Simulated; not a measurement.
**CH2ClNSi (SMILES N#C[SiH2]Cl), step by step**

We compute a series of 20 runs (HF/STO-3G, UHF/STO-3G, HF/3-21G, UHF/3-21G, HF/6-31G*, UHF/6-31G*, B3LYP/6-31G*, PBE/def2-SVP, and more) of CH2ClNSi. 

The calculation is run with an electronic-structure code.

## Step 1: The structure to begin with

CH2ClNSi: 6 atoms, total charge 0, spin state singlet. SMILES: `N#C[SiH2]Cl`. The coordinates come from a PBE0-D4/def2-TZVP relaxation. The run starts from this shape.

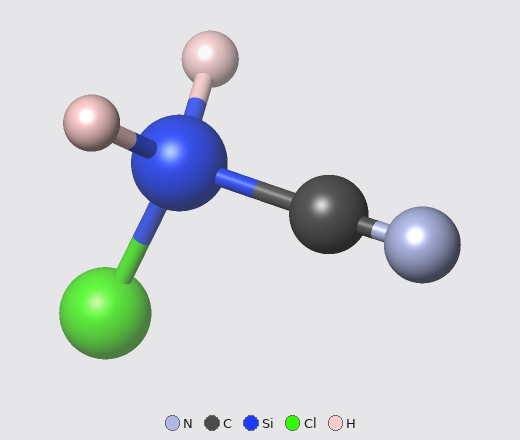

The structure, seen from a chosen angle (nitrogen light blue, carbon dark grey, silicon blue, chlorine green, hydrogen pink).

## Step 2: A structure relaxation at HF/STO-3G (start density atoms) (run 1)

File molecule.yaml:

```yaml
crystal:
  periodic: [false, false, false]
  atoms:
    - {symbol: "N", position_ang: [0.718400, -2.181700, 0.871400]}
    - {symbol: C, position_ang: [0.411500, -1.147500, 0.468400]}
    - {symbol: Si, position_ang: [-0.052400, 0.521300, -0.167200]}
    - {symbol: Cl, position_ang: [-1.890800, 0.388400, -1.028300]}
    - {symbol: H, position_ang: [0.951900, 0.912500, -1.173900]}
    - {symbol: H, position_ang: [-0.096700, 1.443000, 0.983200]}
basis:
  gaussian: {orbitals: STO-3G}
hamiltonian: {xc: hf}
relax: {f_tol: 0.002}
output: {orbitals: {seedname: orbitals}}
```

The run is started by

```sh
$ dft run molecule.yaml --threads 1 --pin off --max-ram 3480MiB --events-out events.jsonl --progress --plain --runs-dir runs
```

What it wrote:

```text
Warning: RAYON_NUM_THREADS=1 ignored (pool sized by the plan → 1); use --threads N
The last accepted step is kept in runs//last_step.txt (removed where the run ends without a failure and the disk answers)
[... 56 lines left out ...]
Total energy: -22654.66955637 eV, -832.5437503099 hartree
[... 6 lines left out ...]
Dipole moment:     0.369976     0.593118     0.034067 e Å
```

Run time: 4.2 s. Hardware: 1 thread of Intel Xeon Platinum 8375C at 2.90GHz (Ice Lake), shared host; peak memory 0.14 GiB.

Steps, from the record of the run:

| step | energy from the first frame kept (eV) | largest force (eV/Å) |
| --- | --- | --- |
| 1 | 0.0000 | 2.6008 |
| 2 | -0.1067 | 0.5584 |
| 3 | -0.1147 | 0.1263 |
| 4 | -0.1149 | 0.0221 |
| 5 | -0.1149 | 0.0059 |
| 6 | -0.1149 | 0.0059 |
| 7 | -0.1149 | 0.0016 |

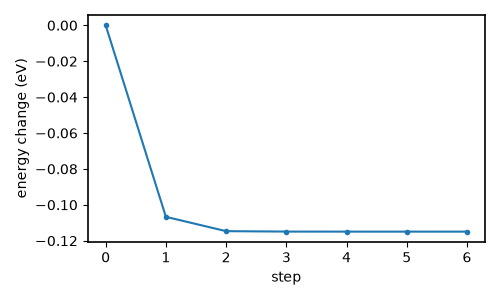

Energy along the run.

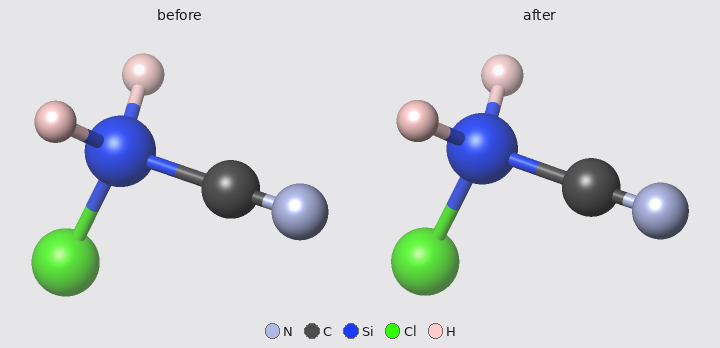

Before and after, at one scale.

After the run. Bond lengths: N1–C2 1.155 Å, C2–Si3 1.822 Å, Si3–Cl4 2.082 Å, Si3–H5 1.424 Å, Si3–H6 1.424 Å. Angles: N1–C2–Si3 179.2°, C2–Si3–Cl4 108.2°, C2–Si3–H5 109.2°, C2–Si3–H6 109.2°, Cl4–Si3–H5 108.6°, Cl4–Si3–H6 108.6°, H5–Si3–H6 112.8°.

## Step 3: Vibrational wavenumbers at HF/STO-3G (start density atoms) (run 2)

File molecule.yaml:

```yaml
basis:
  gaussian:
    orbitals: STO-3G
crystal:
  periodic: [false, false, false]
  atoms:
    - {symbol: "N", position_ang: [0.715166, -2.181165, 0.869927]}
    - {symbol: C, position_ang: [0.420582, -1.137787, 0.470314]}
    - {symbol: Si, position_ang: [-0.021940, 0.516695, -0.151400]}
    - {symbol: Cl, position_ang: [-1.902526, 0.398571, -1.036468]}
    - {symbol: H, position_ang: [0.921487, 0.913910, -1.140748]}
    - {symbol: H, position_ang: [-0.090869, 1.425775, 0.941974]}
hamiltonian:
  xc: hf
phonons:
  temperatures:
    t_min: 298.15
    t_max: 298.15
    t_step: 1
```

The run is started by

```sh
$ dft run molecule.yaml --threads 1 --pin off --max-ram 3480MiB --events-out events.jsonl --progress --plain --runs-dir runs
```

What it wrote:

```text
Warning: RAYON_NUM_THREADS=1 ignored (pool sized by the plan → 1); use --threads N
[... 128 lines left out ...]
Total energy: -22654.66956291 eV, -832.5437505503 hartree
[... 6 lines left out ...]
Dipole moment:     0.369977     0.593117     0.034068 e Å
Vibrations: 151.87 334.28 448.86 640.77 723.28 737.06 903.09 1045.37 1161.81 2707.62 2883.64 2924.74 cm⁻¹, zero-point energy 0.908952 eV
```

Run time: 6.9 s. Hardware: 1 thread of Intel Xeon Platinum 8375C at 2.90GHz (Ice Lake), shared host; peak memory 0.091 GiB.

## Step 4: The doublet cation: the energy at UHF/STO-3G (start density atoms) (run 3)

File molecule.yaml:

```yaml
crystal:
  periodic: [false, false, false]
  atoms:
    - {symbol: N, position_ang: [0.715166, -2.181165, 0.869927]}
    - {symbol: C, position_ang: [0.420582, -1.137787, 0.470314]}
    - {symbol: Si, position_ang: [-0.021940, 0.516695, -0.151400]}
    - {symbol: Cl, position_ang: [-1.902526, 0.398571, -1.036468]}
    - {symbol: H, position_ang: [0.921487, 0.913910, -1.140748]}
    - {symbol: H, position_ang: [-0.090869, 1.425775, 0.941974]}
basis:
  gaussian:
    orbitals: STO-3G
hamiltonian:
  xc: hf
total_charge: 1
magnetization:
  spin_polarized: true
  initial_magnetization: 1
```

The run is started by

```sh
$ dft run molecule.yaml --threads 1 --pin off --max-ram 3480MiB --events-out events.jsonl --progress --plain --runs-dir runs
```

What it wrote, cut to the lines that bear on the results:

```text
Warning: RAYON_NUM_THREADS=1 ignored (pool sized by the plan → 1); use --threads N
Functional definition: HF
  name "HF"
[...]
352 factors; integrals over basis functions are off by at most 3.4e-5 eV
[...]
mean field -22644.83753045 eV, -832.1824300217 hartree, gradient 3.0e-6 eV, S^2 0.830612; 9 other end points of the search recorded, 0 dependent functions left out
reference -22644.83753045 eV, -832.1824300217 hartree; 23, 22 occupied and 7, 8 virtual orbitals, 352 factors
Total energy: -22644.83753045 eV, -832.1824300217 hartree
```

It took 1.5 s on 1 thread of Intel Xeon Platinum 8375C at 2.90GHz (Ice Lake), shared host; peak memory 0.092 GiB.

Runs 4 to 19 aren't shown in full; the table further down has their settings and results.

## Step 5: The harmonic vibrations at CCSD/cc-pVDZ (start density atoms) (run 20)

File run.yaml:

```yaml
crystal:
  periodic: [false, false, false]
  atoms:
    - symbol: "N"
      position_ang: [0.734346, -2.217878, 0.888285]
    - symbol: C
      position_ang: [0.420077, -1.164861, 0.476725]
    - symbol: Si
      position_ang: [-0.048580, 0.530737, -0.167803]
    - symbol: Cl
      position_ang: [-1.919751, 0.404918, -1.046404]
    - symbol: H
      position_ang: [0.953611, 0.925743, -1.180158]
    - symbol: H
      position_ang: [-0.097803, 1.457341, 0.982954]
basis:
  gaussian: {orbitals: cc-pVDZ}
phonons: {temperatures: {t_min: 298.15, t_max: 298.15, t_step: 1}}
scf: {omitted_lower_state_checks: [cluster_reference]}
accuracy: high
correlation: {method: ccsd}
```

The run is started by

```sh
$ dft run run.yaml --threads 1 --pin off --max-ram 3480MiB --events-out events.jsonl --progress --plain --runs-dir runs
```

What it wrote:

```text
Warning: RAYON_NUM_THREADS=1 ignored (pool sized by the plan → 1); use --threads N
[... 69 lines left out ...]
12 core orbitals not correlated: weight in the atoms' cores, before any rotation towards them, 1.000 or more for the frozen orbitals, at most 0.000 for the correlated occupied ones
[... 257 lines left out ...]
12 core orbitals not correlated: weight in the atoms' cores, before any rotation towards them, 1.000 or more for the frozen orbitals, at most 0.000 for the correlated occupied ones
[... 256 lines left out ...]
12 core orbitals not correlated: weight in the atoms' cores, before any rotation towards them, 1.000 or more for the frozen orbitals, at most 0.000 for the correlated occupied ones
[... 258 lines left out ...]
12 core orbitals not correlated: weight in the atoms' cores, before any rotation towards them, 1.000 or more for the frozen orbitals, at most 0.000 for the correlated occupied ones
[... 230 lines left out ...]
Dipole moment:     0.057600     0.594758    -0.118178 e Å
[... 1 line left out ...]
Checks for a lower state left out: cluster_reference
```

Wall time 8.4 min (1 thread of Intel Xeon Platinum 8375C at 2.90GHz (Ice Lake), shared host); peak memory 0.45 GiB.

## Step 6: The series

| run | level | task | walk f tol | partner | energy (Eh) | dipole moment (D) | wall time |
| --- | --- | --- | --- | --- | --- | --- | --- |
| 1 | HF/STO-3G (start density atoms) | optimise | 0.002 | base | -832.543750 | 3.36 | 4.2 s |
| 2 | HF/STO-3G (start density atoms) | frequencies | – | base | -832.543751 | 3.36 | 6.9 s |
| 3 | UHF/STO-3G (start density atoms) | energy | – | cation | -832.182430 | – | 1.5 s |
| 4 | UHF/STO-3G (start density atoms) | optimise | – | cation | -832.211875 | – | 8.7 s |
| 5 | HF/3-21G (start density atoms) | optimise | 0.002 | base | -837.690886 | 3.59 | 5.1 s |
| 6 | HF/3-21G (start density atoms) | frequencies | – | base | -837.690886 | 3.59 | 14 s |
| 7 | UHF/3-21G (start density atoms) | energy | – | cation | -837.276906 | – | 2.2 s |
| 8 | UHF/3-21G (start density atoms) | optimise | – | cation | -837.308459 | – | 17 s |
| 9 | HF/6-31G* (Cartesian functions, start density atoms) | optimise | 0.002 | base | -841.928942 | 3.23 | 11 s |
| 10 | HF/6-31G* (Cartesian functions, start density atoms) | frequencies | – | base | -841.928942 | 3.23 | 20 s |
| 11 | UHF/6-31G* (Cartesian functions, start density atoms) | energy | – | cation | -841.504698 | – | 5.4 s |
| 12 | UHF/6-31G* (Cartesian functions, start density atoms) | optimise | – | cation | -841.525971 | – | 27 s |
| 13 | B3LYP/6-31G* (Cartesian functions, start density atoms) | optimise | 0.002 | base | -843.782123 | 2.89 | 14 s |
| 14 | B3LYP/6-31G* (Cartesian functions, start density atoms) | frequencies | – | base | -843.782123 | 2.89 | 48 s |
| 15 | PBE/def2-SVP (start density atoms) | optimise | 0.002 | base | -843.020987 | 2.83 | 9.3 s |
| 16 | PBE/def2-SVP (start density atoms) | frequencies | – | base | -843.020987 | 2.83 | 25 s |
| 17 | MP2/6-31G* (Cartesian functions, start density atoms) | optimise | 0.002 | base | -842.413294 | 2.93 | 13 s |
| 18 | MP2/6-31G* (Cartesian functions, start density atoms) | frequencies | – | base | -842.413294 | 2.93 | 55 s |
| 19 | CCSD/cc-pVDZ (start density atoms) | optimise | 0.002 | base | -842.509077 | 2.93 | 99 s |
| 20 | CCSD/cc-pVDZ (start density atoms) | frequencies | – | base | -842.509077 | 2.93 | 8.4 min |

## Step 7: What came out

```
                                                                          quantity          value
                                                run 20, CCSD/cc-pVDZ: total energy  -842.50908 Eh
                          run 20, CCSD/cc-pVDZ: dipole moment (correlated density)         2.93 D
                run 20, CCSD/cc-pVDZ: correlation energy (12 core orbitals frozen)     -540.3 mEh
                                               run 20, CCSD/cc-pVDZ: T1 diagnostic          0.012
                                    run 20, CCSD/cc-pVDZ: largest force on an atom     0.001 eV/Å
                                  run 20, CCSD/cc-pVDZ: lowest harmonic wavenumber       125 cm⁻¹
                                 run 20, CCSD/cc-pVDZ: highest harmonic wavenumber      2320 cm⁻¹
                                           run 20, CCSD/cc-pVDZ: zero-point energy    71.6 kJ/mol
                     vertical ionisation energy (to the doublet cation), HF/STO-3G       9.832 eV
                      vertical ionisation energy (to the doublet cation), HF/3-21G      11.265 eV
                     vertical ionisation energy (to the doublet cation), HF/6-31G*      11.544 eV
adiabatic ionisation energy (to the doublet cation, no zero-point term), HF/STO-3G       9.031 eV
 adiabatic ionisation energy (to the doublet cation, no zero-point term), HF/3-21G      10.406 eV
adiabatic ionisation energy (to the doublet cation, no zero-point term), HF/6-31G*      10.965 eV
```

At HF/STO-3G: removing an electron at fixed nuclei costs 9.83 eV (227 kcal/mol). In a minimal basis such a difference can be off by several eV, whatever the method. At HF/3-21G: the vertical ionisation energy comes to 11.26 eV (1087 kJ/mol). At HF/6-31G*: the vertical ionisation energy comes to 11.54 eV (1114 kJ/mol). At HF/STO-3G: the adiabatic ionisation energy (to the doublet cation, no zero-point term) is 9.03 eV (208 kcal/mol). Its partner is spin-contaminated (⟨S²⟩ = 1.08 against 0.75), so the difference is in doubt. Totals of different functionals can't be ranked against each other. In runs 17, 18 the log says that unrestricted orbitals would lower the reference, so the values rest on an unstable closed-shell determinant (other closed-shell runs at this shape may share the fault). In runs 1, 2, 3, 4 the basis is minimal, so the values are rough. Spin contamination of the reference: run 4 ⟨S²⟩ = 1.08. All runs together took 15 min, the longest 8.4 min.
